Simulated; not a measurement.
**Run report: CH₄NOSi (charge +1), molecular dynamics (part 1 of 3)**

- system: CH₄NOSi, charge +1, SMILES OC=N[SiH2+]
- method: RKS LDA/def2-SVP

One setting was made poor on purpose. It belongs to a series of runs on one base structure; here: dynamics from the start. Figures and captions count atoms from 1; the log counts them from 0 in places.

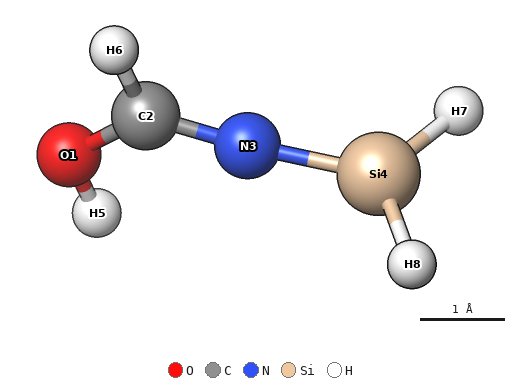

The input geometry (ball-and-stick view, seen at a tilt; atoms are numbered from 1 in the order of the input). Bond lengths as drawn: C–H 1.11 Å, C–N 1.28 Å, C–O 1.29 Å, H–O 0.99 Å, H–Si 1.49 Å and N–Si 1.62 Å.

Key numbers

| quantity | value |
| --- | --- |
| outcome | finished |
| mean temperature over the second half | 499 K |
| trajectory | 300 steps, 150 fs |
| ensemble | nvt_nose_hoover |
| temperature in the input | 500.0 K |
| time step | 0.5 fs |
| potential energy (last step) | −12434.2203 eV |
| mean-field energy (last step) | −12434.2203 eV |
| largest force (length of the vector) (last step) | 4.334 eV/Å |
| hardware | 1 thread of Intel Xeon @ 2.50GHz (Skylake/Cascade Lake), 12 GiB of memory available, shared host |
| wall time | 8 min |
| peak memory | 0.13 GiB |

Notes

A deliberately poor setting: thermostat time. So short a trajectory is not equilibrated.

Input file
```yaml
crystal:
  periodic: [false, false, false]
  atoms:
    - { symbol: O, position_ang: [-1.593938, 1.409657, 0.381487] }
    - { symbol: C, position_ang: [-0.40975, 0.965816, 0.640389] }
    - { symbol: "N", position_ang: [0.163308, -0.022058, 0.070869] }
    - { symbol: Si, position_ang: [1.027458, -1.242383, -0.545745] }
    - { symbol: H, position_ang: [-2.048282, 0.897411, -0.3314] }
    - { symbol: H, position_ang: [0.09995, 1.54546, 1.444551] }
    - { symbol: H, position_ang: [1.883189, -0.963892, -1.734462] }
    - { symbol: H, position_ang: [0.878055, -2.590002, 0.074301] }
total_charge: 1
basis:
  gaussian: { orbitals: def2-SVP }
hamiltonian:
  xc: lda
md:
  timestep: 0.5
  n_steps: 300
  ensemble: nvt_nose_hoover
  temperature: 500.0
  initial_velocities: maxwell_boltzmann
  seed: 706437
  nose_hoover: { tau: 1.0, chain_length: 1 }
scf:
  lower_state_search: "off"
```

Run as:
```bash
dft run input.yaml --threads 1 --pin off --max-ram 2048MiB --backend cpu --events-out ev --progress --plain --runs-dir out
```

What the program printed
```
Engine: dft, x86_64-unknown-linux-gnu
Functional definition: SPW92
  exchange = slater_x
  correlation = pw_c
these checks for a lower state are left out or cut short: stability, starts, cluster_reference, orbital_swaps, neighbouring_geometries, increment
901 factors; their error is unknown
mean field evaluation 1: about -12415.6096 eV, gradient 9.4e1 eV
mean field evaluation 2: about -12269.1150 eV, gradient 2.0e2 eV
mean field evaluation 4: about -12432.6558 eV, gradient 2.9e1 eV
mean field evaluation 8: about -12434.7350 eV, gradient 3.0e-1 eV
mean field evaluation 16: about -12434.6787 eV, gradient 9.2e-5 eV
mean field -12434.67867877 eV, -456.9660129170 hartree, gradient 2.1e-6 eV, S^2 0.000000; 0 other end points of the search recorded, 0 dependent functions left out
the calculation of the forces begins
reference -12434.67870828 eV, -456.9660140015 hartree; 19, 19 occupied and 61, 61 virtual orbitals, 901 factors
md step     0: t =     0.00 fs  T =   500.0 K  F+E_penalty+E_count = -12434.67867877 eV  E_kin = 0.387780 eV  conserved = -12434.29089878 eV  (18 SCF iters)
these checks for a lower state are left out or cut short: stability, starts, cluster_reference, orbital_swaps, neighbouring_geometries, increment
901 factors; their error is unknown
mean field -12434.67292968 eV, -456.9658016418 hartree, gradient 1.9e-6 eV, S^2 0.000000; 0 other end points of the search recorded, 0 dependent functions left out
the calculation of the forces begins
reference -12434.67295916 eV, -456.9658027251 hartree; 19, 19 occupied and 61, 61 virtual orbitals, 901 factors
md step     1: t =     0.50 fs  T =   493.1 K  F+E_penalty+E_count = -12434.67292968 eV  E_kin = 0.382444 eV  conserved = -12434.29083186 eV  (22 SCF iters)
[... from here on the SCF iterations and repeated set-up lines of each step are left out, up to the last step ...]
md step     2: t =     1.00 fs  T =   476.8 K  F+E_penalty+E_count = -12434.65665936 eV  E_kin = 0.369770 eV  conserved = -12434.29065398 eV  (22 SCF iters)
md step     3: t =     1.50 fs  T =   461.0 K  F+E_penalty+E_count = -12434.63235037 eV  E_kin = 0.357522 eV  conserved = -12434.29041276 eV  (22 SCF iters)
md step     4: t =     2.00 fs  T =   455.8 K  F+E_penalty+E_count = -12434.60298641 eV  E_kin = 0.353522 eV  conserved = -12434.29016972 eV  (21 SCF iters)
md step     5: t =     2.50 fs  T =   467.3 K  F+E_penalty+E_count = -12434.57112787 eV  E_kin = 0.362452 eV  conserved = -12434.28997908 eV  (21 SCF iters)
md step     6: t =     3.00 fs  T =   494.9 K  F+E_penalty+E_count = -12434.53840047 eV  E_kin = 0.383826 eV  conserved = -12434.28986905 eV  (22 SCF iters)
md step     7: t =     3.50 fs  T =   528.9 K  F+E_penalty+E_count = -12434.50543996 eV  E_kin = 0.410176 eV  conserved = -12434.28982828 eV  (22 SCF iters)
md step     8: t =     4.00 fs  T =   551.8 K  F+E_penalty+E_count = -12434.47229956 eV  E_kin = 0.427944 eV  conserved = -12434.28981138 eV  (22 SCF iters)
md step     9: t =     4.50 fs  T =   548.7 K  F+E_penalty+E_count = -12434.43922138 eV  E_kin = 0.425560 eV  conserved = -12434.28976892 eV  (22 SCF iters)
md step    10: t =     5.00 fs  T =   520.9 K  F+E_penalty+E_count = -12434.40725821 eV  E_kin = 0.404021 eV  conserved = -12434.28968057 eV  (22 SCF iters)
md step    11: t =     5.50 fs  T =   485.6 K  F+E_penalty+E_count = -12434.37816305 eV  E_kin = 0.376641 eV  conserved = -12434.28956453 eV  (22 SCF iters)
md step    12: t =     6.00 fs  T =   462.3 K  F+E_penalty+E_count = -12434.35372039 eV  E_kin = 0.358518 eV  conserved = -12434.28945732 eV  (22 SCF iters)
md step    13: t =     6.50 fs  T =   462.6 K  F+E_penalty+E_count = -12434.33519555 eV  E_kin = 0.358788 eV  conserved = -12434.28939430 eV  (22 SCF iters)
md step    14: t =     7.00 fs  T =   488.5 K  F+E_penalty+E_count = -12434.32310499 eV  E_kin = 0.378833 eV  conserved = -12434.28939777 eV  (22 SCF iters)
md step    15: t =     7.50 fs  T =   530.0 K  F+E_penalty+E_count = -12434.31706113 eV  E_kin = 0.411032 eV  conserved = -12434.28947576 eV  (22 SCF iters)
md step    16: t =     8.00 fs  T =   564.8 K  F+E_penalty+E_count = -12434.31557065 eV  E_kin = 0.438001 eV  conserved = -12434.28961516 eV  (22 SCF iters)
md step    17: t =     8.50 fs  T =   568.2 K  F+E_penalty+E_count = -12434.31614675 eV  E_kin = 0.440690 eV  conserved = -12434.28978206 eV  (22 SCF iters)
md step    18: t =     9.00 fs  T =   535.0 K  F+E_penalty+E_count = -12434.31611541 eV  E_kin = 0.414924 eV  conserved = -12434.28993430 eV  (22 SCF iters)
md step    19: t =     9.50 fs  T =   484.2 K  F+E_penalty+E_count = -12434.31364587 eV  E_kin = 0.375548 eV  conserved = -12434.29003573 eV  (22 SCF iters)
md step    20: t =    10.00 fs  T =   441.0 K  F+E_penalty+E_count = -12434.30808755 eV  E_kin = 0.341990 eV  conserved = -12434.29007038 eV  (22 SCF iters)
md step    21: t =    10.50 fs  T =   421.0 K  F+E_penalty+E_count = -12434.29955136 eV  E_kin = 0.326496 eV  conserved = -12434.29003884 eV  (22 SCF iters)
md step    22: t =    11.00 fs  T =   430.4 K  F+E_penalty+E_count = -12434.28840072 eV  E_kin = 0.333812 eV  conserved = -12434.28995080 eV  (22 SCF iters)
md step    23: t =    11.50 fs  T =   468.6 K  F+E_penalty+E_count = -12434.27504954 eV  E_kin = 0.363425 eV  conserved = -12434.28981949 eV  (22 SCF iters)
md step    24: t =    12.00 fs  T =   525.4 K  F+E_penalty+E_count = -12434.26009029 eV  E_kin = 0.407503 eV  conserved = -12434.28966444 eV  (22 SCF iters)
md step    25: t =    12.50 fs  T =   576.2 K  F+E_penalty+E_count = -12434.24459863 eV  E_kin = 0.446854 eV  conserved = -12434.28951717 eV  (22 SCF iters)
md step    26: t =    13.00 fs  T =   589.9 K  F+E_penalty+E_count = -12434.23024723 eV  E_kin = 0.457526 eV  conserved = -12434.28941805 eV  (23 SCF iters)
md step    27: t =    13.50 fs  T =   557.4 K  F+E_penalty+E_count = -12434.21879772 eV  E_kin = 0.432285 eV  conserved = -12434.28939653 eV  (23 SCF iters)
md step    28: t =    14.00 fs  T =   501.6 K  F+E_penalty+E_count = -12434.21122987 eV  E_kin = 0.389039 eV  conserved = -12434.28944682 eV  (23 SCF iters)
md step    29: t =    14.50 fs  T =   453.9 K  F+E_penalty+E_count = -12434.20741234 eV  E_kin = 0.352008 eV  conserved = -12434.28953632 eV  (23 SCF iters)
md step    30: t =    15.00 fs  T =   432.3 K  F+E_penalty+E_count = -12434.20646946 eV  E_kin = 0.335263 eV  conserved = -12434.28963062 eV  (23 SCF iters)
md step    31: t =    15.50 fs  T =   441.6 K  F+E_penalty+E_count = -12434.20722710 eV  E_kin = 0.342496 eV  conserved = -12434.28970551 eV  (23 SCF iters)
md step    32: t =    16.00 fs  T =   477.7 K  F+E_penalty+E_count = -12434.20840086 eV  E_kin = 0.370503 eV  conserved = -12434.28974787 eV  (23 SCF iters)
md step    33: t =    16.50 fs  T =   526.5 K  F+E_penalty+E_count = -12434.20866380 eV  E_kin = 0.408359 eV  conserved = -12434.28975403 eV  (23 SCF iters)
md step    34: t =    17.00 fs  T =   563.1 K  F+E_penalty+E_count = -12434.20689012 eV  E_kin = 0.436704 eV  conserved = -12434.28972618 eV  (23 SCF iters)
md step    35: t =    17.50 fs  T =   564.2 K  F+E_penalty+E_count = -12434.20268420 eV  E_kin = 0.437535 eV  conserved = -12434.28967441 eV  (23 SCF iters)
md step    36: t =    18.00 fs  T =   529.5 K  F+E_penalty+E_count = -12434.19674866 eV  E_kin = 0.410651 eV  conserved = -12434.28961383 eV  (23 SCF iters)
md step    37: t =    18.50 fs  T =   482.1 K  F+E_penalty+E_count = -12434.19054199 eV  E_kin = 0.373916 eV  conserved = -12434.28955672 eV  (23 SCF iters)
md step    38: t =    19.00 fs  T =   447.2 K  F+E_penalty+E_count = -12434.18551225 eV  E_kin = 0.346832 eV  conserved = -12434.28951115 eV  (23 SCF iters)
md step    39: t =    19.50 fs  T =   438.7 K  F+E_penalty+E_count = -12434.18260388 eV  E_kin = 0.340209 eV  conserved = -12434.28948144 eV  (23 SCF iters)
md step    40: t =    20.00 fs  T =   459.6 K  F+E_penalty+E_count = -12434.18217028 eV  E_kin = 0.356455 eV  conserved = -12434.28947153 eV  (23 SCF iters)
md step    41: t =    20.50 fs  T =   503.4 K  F+E_penalty+E_count = -12434.18399676 eV  E_kin = 0.390438 eV  conserved = -12434.28948273 eV  (23 SCF iters)
md step    42: t =    21.00 fs  T =   551.0 K  F+E_penalty+E_count = -12434.18731435 eV  E_kin = 0.427357 eV  conserved = -12434.28951041 eV  (23 SCF iters)
md step    43: t =    21.50 fs  T =   574.5 K  F+E_penalty+E_count = -12434.19101746 eV  E_kin = 0.445555 eV  conserved = -12434.28953540 eV  (23 SCF iters)
md step    44: t =    22.00 fs  T =   557.5 K  F+E_penalty+E_count = -12434.19434520 eV  E_kin = 0.432346 eV  conserved = -12434.28952895 eV  (23 SCF iters)
md step    45: t =    22.50 fs  T =   512.2 K  F+E_penalty+E_count = -12434.19764484 eV  E_kin = 0.397264 eV  conserved = -12434.28947345 eV  (23 SCF iters)
md step    46: t =    23.00 fs  T =   467.1 K  F+E_penalty+E_count = -12434.20242768 eV  E_kin = 0.362272 eV  conserved = -12434.28938207 eV  (23 SCF iters)
md step    47: t =    23.50 fs  T =   444.1 K  F+E_penalty+E_count = -12434.21071206 eV  E_kin = 0.344441 eV  conserved = -12434.28929519 eV  (23 SCF iters)
md step    48: t =    24.00 fs  T =   452.2 K  F+E_penalty+E_count = -12434.22429390 eV  E_kin = 0.350724 eV  conserved = -12434.28925509 eV  (23 SCF iters)
md step    49: t =    24.50 fs  T =   489.0 K  F+E_penalty+E_count = -12434.24419446 eV  E_kin = 0.379283 eV  conserved = -12434.28929132 eV  (22 SCF iters)
md step    50: t =    25.00 fs  T =   539.3 K  F+E_penalty+E_count = -12434.27010918 eV  E_kin = 0.418234 eV  conserved = -12434.28940400 eV  (22 SCF iters)
md step    51: t =    25.50 fs  T =   574.5 K  F+E_penalty+E_count = -12434.30001902 eV  E_kin = 0.445558 eV  conserved = -12434.28956435 eV  (22 SCF iters)
md step    52: t =    26.00 fs  T =   569.8 K  F+E_penalty+E_count = -12434.33062902 eV  E_kin = 0.441879 eV  conserved = -12434.28972899 eV  (23 SCF iters)
md step    53: t =    26.50 fs  T =   527.4 K  F+E_penalty+E_count = -12434.35885069 eV  E_kin = 0.409057 eV  conserved = -12434.28986727 eV  (23 SCF iters)
md step    54: t =    27.00 fs  T =   473.9 K  F+E_penalty+E_count = -12434.38309357 eV  E_kin = 0.367515 eV  conserved = -12434.28997284 eV  (23 SCF iters)
md step    55: t =    27.50 fs  T =   434.4 K  F+E_penalty+E_count = -12434.40322498 eV  E_kin = 0.336865 eV  conserved = -12434.29005336 eV  (23 SCF iters)
md step    56: t =    28.00 fs  T =   421.1 K  F+E_penalty+E_count = -12434.41969737 eV  E_kin = 0.326593 eV  conserved = -12434.29011825 eV  (23 SCF iters)
md step    57: t =    28.50 fs  T =   436.2 K  F+E_penalty+E_count = -12434.43276759 eV  E_kin = 0.338319 eV  conserved = -12434.29017393 eV  (23 SCF iters)
md step    58: t =    29.00 fs  T =   474.5 K  F+E_penalty+E_count = -12434.44207337 eV  E_kin = 0.368032 eV  conserved = -12434.29022236 eV  (23 SCF iters)
md step    59: t =    29.50 fs  T =   521.4 K  F+E_penalty+E_count = -12434.44653354 eV  E_kin = 0.404407 eV  conserved = -12434.29026202 eV  (23 SCF iters)
md step    60: t =    30.00 fs  T =   552.8 K  F+E_penalty+E_count = -12434.44466177 eV  E_kin = 0.428759 eV  conserved = -12434.29029015 eV  (23 SCF iters)
md step    61: t =    30.50 fs  T =   548.4 K  F+E_penalty+E_count = -12434.43533730 eV  E_kin = 0.425325 eV  conserved = -12434.29030050 eV  (23 SCF iters)
md step    62: t =    31.00 fs  T =   510.2 K  F+E_penalty+E_count = -12434.41853679 eV  E_kin = 0.395716 eV  conserved = -12434.29028419 eV  (23 SCF iters)
md step    63: t =    31.50 fs  T =   460.7 K  F+E_penalty+E_count = -12434.39525730 eV  E_kin = 0.357281 eV  conserved = -12434.29023100 eV  (23 SCF iters)
md step    64: t =    32.00 fs  T =   423.0 K  F+E_penalty+E_count = -12434.36673601 eV  E_kin = 0.328065 eV  conserved = -12434.29013302 eV  (22 SCF iters)
md step    65: t =    32.50 fs  T =   410.9 K  F+E_penalty+E_count = -12434.33379805 eV  E_kin = 0.318651 eV  conserved = -12434.28998009 eV  (22 SCF iters)
md step    66: t =    33.00 fs  T =   430.2 K  F+E_penalty+E_count = -12434.29680822 eV  E_kin = 0.333624 eV  conserved = -12434.28976812 eV  (22 SCF iters)
md step    67: t =    33.50 fs  T =   481.0 K  F+E_penalty+E_count = -12434.25616430 eV  E_kin = 0.373052 eV  conserved = -12434.28949869 eV  (22 SCF iters)
md step    68: t =    34.00 fs  T =   551.7 K  F+E_penalty+E_count = -12434.21325148 eV  E_kin = 0.427906 eV  conserved = -12434.28919234 eV  (22 SCF iters)
md step    69: t =    34.50 fs  T =   610.4 K  F+E_penalty+E_count = -12434.17149235 eV  E_kin = 0.473408 eV  conserved = -12434.28890261 eV  (22 SCF iters)
md step    70: t =    35.00 fs  T =   618.4 K  F+E_penalty+E_count = -12434.13625078 eV  E_kin = 0.479631 eV  conserved = -12434.28871129 eV  (21 SCF iters)
md step    71: t =    35.50 fs  T =   571.0 K  F+E_penalty+E_count = -12434.11243172 eV  E_kin = 0.442858 eV  conserved = -12434.28868433 eV  (22 SCF iters)
md step    72: t =    36.00 fs  T =   503.9 K  F+E_penalty+E_count = -12434.10161553 eV  E_kin = 0.390806 eV  conserved = -12434.28882175 eV  (22 SCF iters)
md step    73: t =    36.50 fs  T =   453.7 K  F+E_penalty+E_count = -12434.10184137 eV  E_kin = 0.351895 eV  conserved = -12434.28906610 eV  (22 SCF iters)
md step    74: t =    37.00 fs  T =   435.8 K  F+E_penalty+E_count = -12434.10943785 eV  E_kin = 0.337979 eV  conserved = -12434.28934070 eV  (22 SCF iters)
md step    75: t =    37.50 fs  T =   449.7 K  F+E_penalty+E_count = -12434.12052621 eV  E_kin = 0.348764 eV  conserved = -12434.28958031 eV  (22 SCF iters)
md step    76: t =    38.00 fs  T =   486.2 K  F+E_penalty+E_count = -12434.13156399 eV  E_kin = 0.377096 eV  conserved = -12434.28973778 eV  (22 SCF iters)
md step    77: t =    38.50 fs  T =   527.7 K  F+E_penalty+E_count = -12434.13959924 eV  E_kin = 0.409239 eV  conserved = -12434.28979044 eV  (22 SCF iters)
md step    78: t =    39.00 fs  T =   551.1 K  F+E_penalty+E_count = -12434.14281209 eV  E_kin = 0.427387 eV  conserved = -12434.28974608 eV  (23 SCF iters)
md step    79: t =    39.50 fs  T =   542.3 K  F+E_penalty+E_count = -12434.14116069 eV  E_kin = 0.420595 eV  conserved = -12434.28964664 eV  (23 SCF iters)
md step    80: t =    40.00 fs  T =   508.6 K  F+E_penalty+E_count = -12434.13626207 eV  E_kin = 0.394479 eV  conserved = -12434.28954671 eV  (23 SCF iters)
md step    81: t =    40.50 fs  T =   471.3 K  F+E_penalty+E_count = -12434.13027031 eV  E_kin = 0.365512 eV  conserved = -12434.28948510 eV  (23 SCF iters)
md step    82: t =    41.00 fs  T =   448.8 K  F+E_penalty+E_count = -12434.12470034 eV  E_kin = 0.348083 eV  conserved = -12434.28947064 eV  (23 SCF iters)
md step    83: t =    41.50 fs  T =   449.8 K  F+E_penalty+E_count = -12434.11998427 eV  E_kin = 0.348874 eV  conserved = -12434.28949016 eV  (23 SCF iters)
md step    84: t =    42.00 fs  T =   473.7 K  F+E_penalty+E_count = -12434.11561048 eV  E_kin = 0.367417 eV  conserved = -12434.28952011 eV  (23 SCF iters)
md step    85: t =    42.50 fs  T =   511.0 K  F+E_penalty+E_count = -12434.11048710 eV  E_kin = 0.396345 eV  conserved = -12434.28953515 eV  (23 SCF iters)
md step    86: t =    43.00 fs  T =   543.6 K  F+E_penalty+E_count = -12434.10348606 eV  E_kin = 0.421557 eV  conserved = -12434.28951450 eV  (23 SCF iters)
md step    87: t =    43.50 fs  T =   552.2 K  F+E_penalty+E_count = -12434.09422248 eV  E_kin = 0.428260 eV  conserved = -12434.28944509 eV  (23 SCF iters)
md step    88: t =    44.00 fs  T =   532.2 K  F+E_penalty+E_count = -12434.08372975 eV  E_kin = 0.412735 eV  conserved = -12434.28932881 eV  (23 SCF iters)
md step    89: t =    44.50 fs  T =   497.9 K  F+E_penalty+E_count = -12434.07435902 eV  E_kin = 0.386188 eV  conserved = -12434.28919215 eV  (23 SCF iters)
md step    90: t =    45.00 fs  T =   470.5 K  F+E_penalty+E_count = -12434.06882470 eV  E_kin = 0.364927 eV  conserved = -12434.28908445 eV  (22 SCF iters)
md step    91: t =    45.50 fs  T =   464.0 K  F+E_penalty+E_count = -12434.06908505 eV  E_kin = 0.359860 eV  conserved = -12434.28906147 eV  (23 SCF iters)
md step    92: t =    46.00 fs  T =   481.1 K  F+E_penalty+E_count = -12434.07552065 eV  E_kin = 0.373139 eV  conserved = -12434.28916291 eV  (23 SCF iters)
md step    93: t =    46.50 fs  T =   512.9 K  F+E_penalty+E_count = -12434.08638356 eV  E_kin = 0.397765 eV  conserved = -12434.28938604 eV  (23 SCF iters)
md step    94: t =    47.00 fs  T =   539.6 K  F+E_penalty+E_count = -12434.09773876 eV  E_kin = 0.418516 eV  conserved = -12434.28967056 eV  (23 SCF iters)
md step    95: t =    47.50 fs  T =   540.9 K  F+E_penalty+E_count = -12434.10458466 eV  E_kin = 0.419486 eV  conserved = -12434.28991090 eV  (23 SCF iters)
md step    96: t =    48.00 fs  T =   512.0 K  F+E_penalty+E_count = -12434.10316008 eV  E_kin = 0.397066 eV  conserved = -12434.29001266 eV  (23 SCF iters)
md step    97: t =    48.50 fs  T =   468.5 K  F+E_penalty+E_count = -12434.09270993 eV  E_kin = 0.363326 eV  conserved = -12434.28994626 eV  (23 SCF iters)
md step    98: t =    49.00 fs  T =   432.4 K  F+E_penalty+E_count = -12434.07516155 eV  E_kin = 0.335339 eV  conserved = -12434.28974913 eV  (23 SCF iters)
md step    99: t =    49.50 fs  T =   419.7 K  F+E_penalty+E_count = -12434.05349790 eV  E_kin = 0.325529 eV  conserved = -12434.28949497 eV  (23 SCF iters)
md step   100: t =    50.00 fs  T =   438.7 K  F+E_penalty+E_count = -12434.03042198 eV  E_kin = 0.340204 eV  conserved = -12434.28924940 eV  (23 SCF iters)
md step   101: t =    50.50 fs  T =   489.3 K  F+E_penalty+E_count = -12434.00789056 eV  E_kin = 0.379508 eV  conserved = -12434.28904449 eV  (23 SCF iters)
md step   102: t =    51.00 fs  T =   557.5 K  F+E_penalty+E_count = -12433.98734305 eV  E_kin = 0.432365 eV  conserved = -12434.28887241 eV  (23 SCF iters)
md step   103: t =    51.50 fs  T =   608.4 K  F+E_penalty+E_count = -12433.97042496 eV  E_kin = 0.471865 eV  conserved = -12434.28870195 eV  (23 SCF iters)
md step   104: t =    52.00 fs  T =   607.1 K  F+E_penalty+E_count = -12433.95973536 eV  E_kin = 0.470836 eV  conserved = -12434.28852661 eV  (23 SCF iters)
md step   105: t =    52.50 fs  T =   557.1 K  F+E_penalty+E_count = -12433.95850622 eV  E_kin = 0.432044 eV  conserved = -12434.28839144 eV  (23 SCF iters)
md step   106: t =    53.00 fs  T =   496.8 K  F+E_penalty+E_count = -12433.96909939 eV  E_kin = 0.385274 eV  conserved = -12434.28835838 eV  (23 SCF iters)
md step   107: t =    53.50 fs  T =   459.3 K  F+E_penalty+E_count = -12433.99198111 eV  E_kin = 0.356207 eV  conserved = -12434.28845905 eV  (23 SCF iters)
```
